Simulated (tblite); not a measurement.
# Geometry relaxation of C4H3F3S

The run: geometry relaxation of C4H3F3S, SMILES FC(F)(F)SC1=CC1. Method and program: GFN2-xTB geometry optimisation, gas phase (tblite 0.8.0).

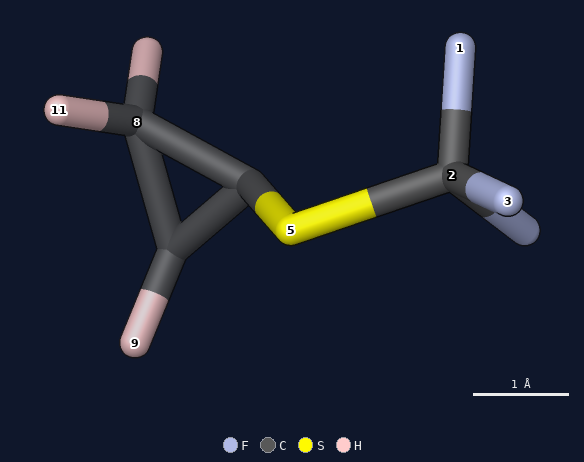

The structure as given in the input (stick view, seen at a tilt; atoms are numbered from 1 in the order of the input). Bond lengths as drawn: C–C 1.33 to 1.44 Å, C–F 1.35 to 1.37 Å, C–H 1.07 to 1.08 Å and C–S 1.71 to 1.80 Å.

### Results in brief

- outcome: converged
- total energy: −746.4479 eV
- hardware: 1 CPU thread, shared host
- peak memory: 0.18 GiB

### The input
```
{"job": {"kind": "relax", "xc": "GFN2-xTB", "basis": "xTB"}, "charge": 0, "multiplicity": 1}
F      2.365000     0.723400     0.188700
C      2.008400    -0.565500    -0.013100
F      2.983200    -1.332000     0.580800
F      2.063200    -0.803400    -1.343700
S      0.398800    -0.941600     0.688600
C     -0.550200     0.148800    -0.217800
C     -1.784600    -0.120600    -0.621100
C     -1.597000     1.029800     0.220600
H     -2.276100    -1.077100    -0.492100
H     -1.663200     1.991200    -0.255300
H     -1.942100     0.949700     1.238400
```

The first line tells a small driver script what to run in tblite; the rest is the geometry in Å.

Launch command:
```bash
OMP_NUM_THREADS=1 python <driver script> task.json out
```

### The program's output
```
step      E/eV     max force
  0    -744.99372    3.300
  1    -745.16907    2.864
  2    -745.30327    1.229
  3    -745.40531    1.204
  4    -745.52960    1.839
  5    -745.62543    1.494
  6    -745.72692    1.104
  7    -745.83666    1.078
  8    -745.92909    1.070
  9    -746.01917    0.917
 10    -746.07877    0.695
 11    -746.10375    0.512
 12    -746.11544    0.627
 13    -746.12926    0.317
 14    -746.13788    0.263
 15    -746.14652    0.297
 16    -746.15673    0.328
 17    -746.16790    0.391
 18    -746.17872    0.325
 19    -746.18802    0.278
 20    -746.19571    0.277
 21    -746.20339    0.264
 22    -746.21206    0.216
 23    -746.22120    0.256
 24    -746.23121    0.284
 25    -746.24297    0.351
 26    -746.25529    0.376
 27    -746.26788    0.394
 28    -746.28151    0.302
 29    -746.29455    0.420
 30    -746.30372    0.355
 31    -746.31191    0.444
 32    -746.31967    0.317
 33    -746.32806    0.203
 34    -746.32992    0.167
 35    -746.33173    0.100
 36    -746.33274    0.091
 37    -746.33371    0.088
 38    -746.33429    0.068
 39    -746.33463    0.050
 40    -746.33497    0.067
 41    -746.33558    0.097
 42    -746.33679    0.146
 43    -746.33889    0.184
 44    -746.34192    0.198
 45    -746.34580    0.178
 46    -746.35082    0.168
 47    -746.35638    0.187
 48    -746.36149    0.175
 49    -746.36632    0.189
 50    -746.36929    0.302
 51    -746.37731    0.256
 52    -746.38539    0.250
 53    -746.40057    0.504
 54    -746.40191    0.309
 55    -746.40970    0.255
 56    -746.41251    0.192
 57    -746.41435    0.131
 58    -746.41712    0.114
 59    -746.41875    0.115
 60    -746.42165    0.138
 61    -746.42399    0.272
 62    -746.42513    0.150
 63    -746.42669    0.124
 64    -746.42781    0.079
 65    -746.42927    0.078
 66    -746.43022    0.129
 67    -746.43116    0.085
 68    -746.43203    0.108
 69    -746.43253    0.079
 70    -746.43310    0.068
 71    -746.43349    0.058
 72    -746.43376    0.051
 73    -746.43394    0.041
 74    -746.43420    0.045
 75    -746.43450    0.054
 76    -746.43482    0.092
 77    -746.43521    0.107
 78    -746.43582    0.108
 79    -746.43669    0.095
 80    -746.43778    0.103
 81    -746.43897    0.108
 82    -746.44011    0.098
 83    -746.44119    0.097
 84    -746.44230    0.111
 85    -746.44319    0.111
 86    -746.44384    0.116
 87    -746.44465    0.102
 88    -746.44551    0.091
 89    -746.44622    0.081
 90    -746.44671    0.065
 91    -746.44717    0.047
 92    -746.44742    0.045
 93    -746.44764    0.036
 94    -746.44778    0.044
 95    -746.44786    0.019
 96    -746.44790    0.011
 97    -746.44792    0.009
```

### Trajectory as extended XYZ (Å, eV, eV/Å), 10 of the 98 frames kept, from step=0 to step=97
```
11
Properties=species:S:1:pos:R:3:forces:R:3 step=0 energy=-744.99372
F     2.3650    0.7234    0.1887   -0.1440  -0.6750  -0.3090
C     2.0084   -0.5655   -0.0131    1.6850   0.0240   0.1290
F     2.9832   -1.3320    0.5808   -0.9030   0.6990  -0.6790
F     2.0632   -0.8034   -1.3437   -0.0010   0.2250   0.9010
S     0.3988   -0.9416    0.6886    0.7860  -0.7960   0.0880
C    -0.5502    0.1488   -0.2178    1.7850  -1.0140  -0.1990
C    -1.7846   -0.1206   -0.6211   -1.1820  -3.0130  -0.0720
C    -1.5970    1.0298    0.2206   -1.2700   2.9780   0.6410
H    -2.2761   -1.0771   -0.4921   -0.4830   0.6340  -1.0470
H    -1.6632    1.9912   -0.2553   -0.0360   0.4820   0.2110
H    -1.9421    0.9497    1.2384   -0.2370   0.4570   0.3380
11
Properties=species:S:1:pos:R:3:forces:R:3 step=11 energy=-746.10375
F     2.4645    0.7366    0.1720   -0.1030   0.2360  -0.0950
C     2.1832   -0.5430   -0.0395   -0.2240   0.1050   0.0770
F     3.1675   -1.2479    0.5025   -0.0760  -0.1520  -0.0030
F     2.1974   -0.7547   -1.3535   -0.0500   0.0570  -0.0060
S     0.5912   -1.0833    0.7518    0.0860  -0.1170   0.0530
C    -0.7358   -0.1568    0.1013    0.3890   0.1470   0.0740
C    -1.9379   -0.2992   -0.3741   -0.2070  -0.1520  -0.2400
C    -1.6466    1.0351    0.2594   -0.0850   0.1460   0.0200
H    -2.6346   -0.8929   -0.9187   -0.0610   0.0860   0.1700
H    -1.5856    1.9247   -0.3567    0.4670  -0.1340  -0.1620
H    -2.0581    1.2840    1.2296   -0.1370  -0.2230   0.1110
11
Properties=species:S:1:pos:R:3:forces:R:3 step=22 energy=-746.21206
F     2.3645    0.7991    0.1596   -0.2110   0.0330   0.0290
C     2.1056   -0.4911   -0.0390    0.0460  -0.0230   0.0710
F     3.1176   -1.1831    0.4762    0.1290  -0.0010  -0.0980
F     2.0980   -0.6870   -1.3582   -0.1100   0.0060   0.0770
S     0.6080   -1.1512    0.8101   -0.1530  -0.0190  -0.0440
C    -0.7359   -0.2625    0.1647   -0.0110   0.1700   0.1120
C    -1.9094   -0.3093   -0.3988    0.0130  -0.1210  -0.1550
C    -1.5681    0.9998    0.2401    0.1540   0.0710   0.1110
H    -2.6929   -0.8340   -0.8810   -0.0250  -0.1220  -0.1110
H    -1.2784    1.8618   -0.3444    0.0290  -0.0410  -0.1400
H    -2.1036    1.2601    1.1446    0.1380   0.0460   0.1480
11
Properties=species:S:1:pos:R:3:forces:R:3 step=32 energy=-746.31967
F     1.9509    0.8464    0.2703   -0.0050   0.0130   0.0290
C     1.9370   -0.4589    0.0086   -0.0670   0.0180  -0.0540
F     3.1262   -0.9550    0.3257   -0.1060  -0.0180   0.1020
F     1.7893   -0.5917   -1.3107   -0.0020   0.0490  -0.0760
S     0.5811   -1.3400    0.8927   -0.0540   0.0170  -0.0220
C    -0.7391   -0.4000    0.2601    0.1450  -0.0690   0.0640
C    -1.8537   -0.3278   -0.4050   -0.0090  -0.1590  -0.1390
C    -1.3771    0.9620    0.2013    0.2340  -0.0510   0.2080
H    -2.6314   -0.8006   -0.9511   -0.0330   0.0150  -0.0010
H    -0.8858    1.7202   -0.3868   -0.0710   0.1060  -0.2260
H    -1.8920    1.3480    1.0689   -0.0320   0.0790   0.1150
11
Properties=species:S:1:pos:R:3:forces:R:3 step=43 energy=-746.33889
F     1.8899    0.8607    0.3108   -0.0560  -0.0750   0.0500
C     1.8942   -0.4389    0.0160    0.1420  -0.0040  -0.0480
F     3.0839   -0.9292    0.3417    0.0420   0.0160   0.0550
F     1.7755   -0.5340   -1.3107   -0.0470   0.0340  -0.0180
S     0.5770   -1.3905    0.8654   -0.0500   0.0670  -0.0180
C    -0.7345   -0.4299    0.2647   -0.0600  -0.0760  -0.1560
C    -1.8542   -0.3446   -0.3933    0.0680   0.1020   0.1120
C    -1.3204    0.9484    0.1916    0.0010  -0.0750  -0.0080
H    -2.6529   -0.7925   -0.9315    0.0020   0.0130   0.0610
H    -0.8595    1.6876   -0.4533   -0.0080  -0.0490   0.0000
H    -1.7936    1.3654    1.0727   -0.0340   0.0470  -0.0300
11
Properties=species:S:1:pos:R:3:forces:R:3 step=54 energy=-746.40191
F     1.7362    0.8216    0.6019   -0.0480   0.0140   0.0880
C     1.8872   -0.3899    0.0750    0.1030   0.0350   0.0200
F     3.0695   -0.8546    0.4554    0.0480  -0.0950   0.1480
F     1.9390   -0.2363   -1.2440   -0.0800   0.0670  -0.2600
S     0.5480   -1.5540    0.5509    0.0570  -0.0950   0.0120
C    -0.7611   -0.5418    0.0968    0.0930   0.1460  -0.0050
C    -1.9905   -0.3619   -0.2825    0.0250   0.2050   0.0710
C    -1.2202    0.8909    0.0481    0.1070  -0.0630  -0.0110
H    -2.9363   -0.7278   -0.5639   -0.2510  -0.1720  -0.0550
H    -0.8609    1.5409   -0.7399    0.0450  -0.0720  -0.0730
H    -1.4054    1.4156    0.9762   -0.0980   0.0300   0.0650
11
Properties=species:S:1:pos:R:3:forces:R:3 step=65 energy=-746.42927
F     1.6089    0.7328    0.8027   -0.0030   0.0080   0.0680
C     1.8745   -0.3692    0.1082    0.0260   0.0510  -0.0100
F     3.0332   -0.8504    0.5409    0.0000  -0.0680  -0.0020
F     2.0381    0.0005   -1.1617    0.0040   0.0250  -0.0660
S     0.5527   -1.6378    0.2693   -0.0200  -0.0370   0.0270
C    -0.7776   -0.5819    0.0150    0.0010   0.0050  -0.0100
C    -2.0473   -0.3512   -0.1603    0.0420  -0.0020  -0.0030
C    -1.1653    0.8657   -0.0570    0.0230   0.0650  -0.0370
H    -3.0398   -0.6993   -0.2870   -0.0140  -0.0260   0.0210
H    -0.9149    1.4349   -0.9464   -0.0030  -0.0370   0.0010
H    -1.1570    1.4585    0.8505   -0.0550   0.0150   0.0110
11
Properties=species:S:1:pos:R:3:forces:R:3 step=75 energy=-746.43450
F     1.6223    0.6799    0.8787    0.0330  -0.0310   0.0180
C     1.8937   -0.3747    0.1136   -0.0080   0.0190   0.0260
F     3.0287   -0.9143    0.5427    0.0080   0.0090  -0.0100
F     2.1019    0.0806   -1.1217   -0.0310  -0.0020  -0.0110
S     0.5540   -1.6355    0.1729   -0.0040   0.0140   0.0030
C    -0.7756   -0.5636   -0.0088   -0.0010   0.0000   0.0090
C    -2.0550   -0.3515   -0.1259    0.0430   0.0220   0.0100
C    -1.1853    0.8786   -0.0927    0.0280   0.0300  -0.0350
H    -3.0462   -0.7198   -0.1777   -0.0430  -0.0110  -0.0200
H    -0.9834    1.4285   -1.0070   -0.0270  -0.0300   0.0220
H    -1.1497    1.4943    0.8001    0.0010  -0.0230  -0.0120
11
Properties=species:S:1:pos:R:3:forces:R:3 step=86 energy=-746.44384
F     1.7195    0.6311    1.0080   -0.0450  -0.0290   0.0490
C     1.8809   -0.3722    0.1479   -0.0370   0.0210  -0.0030
F     3.0625   -0.9249    0.3873    0.0190  -0.0380  -0.0170
F     1.9159    0.1664   -1.0703    0.0120  -0.0090  -0.0420
S     0.5495   -1.6383    0.2858    0.0390   0.1060   0.0280
C    -0.7687   -0.5644    0.0318   -0.0550  -0.0020  -0.0110
C    -2.0419   -0.3536   -0.1447    0.0830  -0.0110  -0.0150
C    -1.1685    0.8752   -0.1287   -0.0250  -0.0440   0.0130
H    -3.0304   -0.7236   -0.2279   -0.0410  -0.0020  -0.0050
H    -0.9325    1.3847   -1.0572   -0.0090  -0.0060   0.0310
H    -1.1808    1.5223    0.7420    0.0570   0.0140  -0.0270
11
Properties=species:S:1:pos:R:3:forces:R:3 step=97 energy=-746.44792
F     1.7168    0.5518    1.1330    0.0020  -0.0050  -0.0060
C     1.8691   -0.3621    0.1756    0.0060   0.0050   0.0010
F     3.0602   -0.9263    0.3342   -0.0040   0.0030   0.0010
F     1.8742    0.2856   -0.9887   -0.0050  -0.0040   0.0070
S     0.5543   -1.6457    0.2401    0.0020  -0.0030  -0.0030
C    -0.7717   -0.5782    0.0119    0.0030   0.0000   0.0020
C    -2.0475   -0.3505   -0.1101   -0.0040   0.0010  -0.0050
C    -1.1524    0.8602   -0.1869   -0.0050   0.0000   0.0040
H    -3.0466   -0.7031   -0.1440    0.0040   0.0020   0.0020
H    -0.9580    1.3290   -1.1453    0.0000   0.0010   0.0000
H    -1.0930    1.5421    0.6544    0.0000   0.0000  -0.0040
```

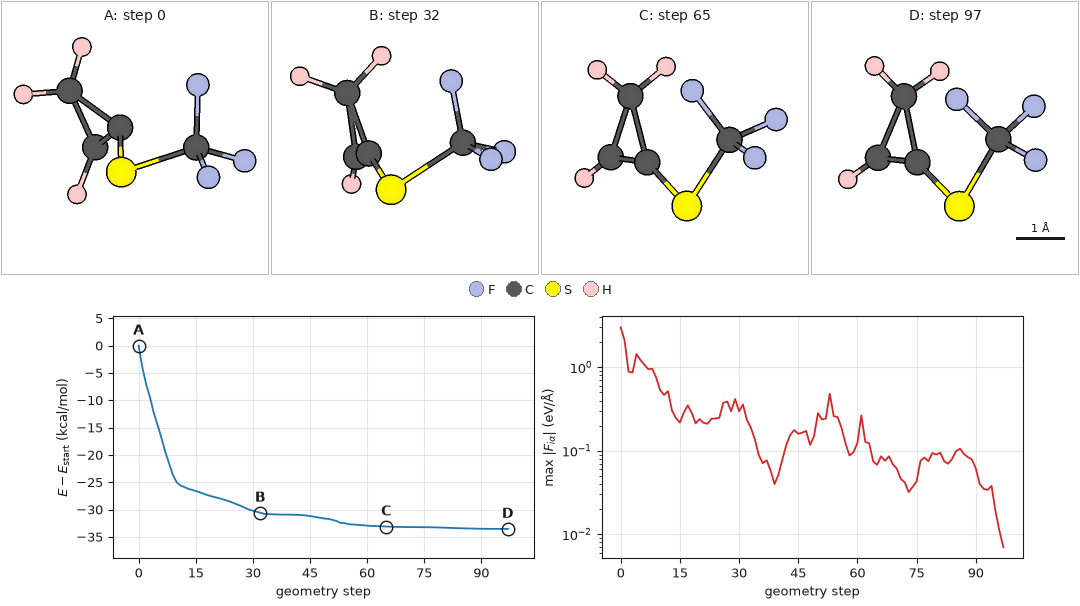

Frames of the relaxation (ball-and-stick view, seen at a tilt) above the curves, on which the letters mark them (steps are counted from 0).

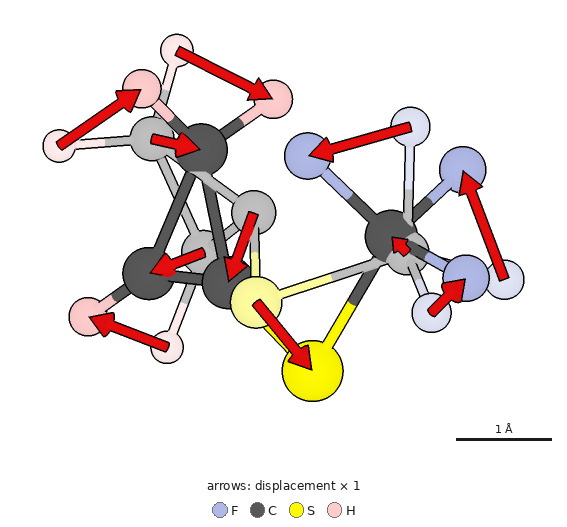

Start (faint) and end (solid) with the displacements as red arrows, at true length (ball-and-stick view, seen at a tilt). The two geometries are laid on each other by the best rigid fit. F4 moves most after the best rigid fit: 1.24 Å. By element the largest moves are F 1.24 Å, H 1.14 Å, S 0.96 Å, C 0.79 Å. Distances before and after: C7–C8 1.438 → 1.508 Å, C6–C8 1.437 → 1.501 Å, C2–F3 1.375 → 1.327 Å, C2–S5 1.796 → 1.839 Å. Among the angles that change: S5–C6–C7 123.3° → 151.4°, C6–C7–H9 124.4° → 150.3°, S5–C6–C8 129.4° → 144.0°. After 97 geometry steps the energy has fallen by 33.5 kcal/mol. The largest force component goes from 3 to 0.007 eV/Å. (Atoms are counted from 1 in the order of the input.)

The GFN2-xTB geometry optimisation behind this (11 atoms in its input) took 0.45 s of wall time on one thread of Arm Neoverse V2. The machine was shared, so the time is rough.
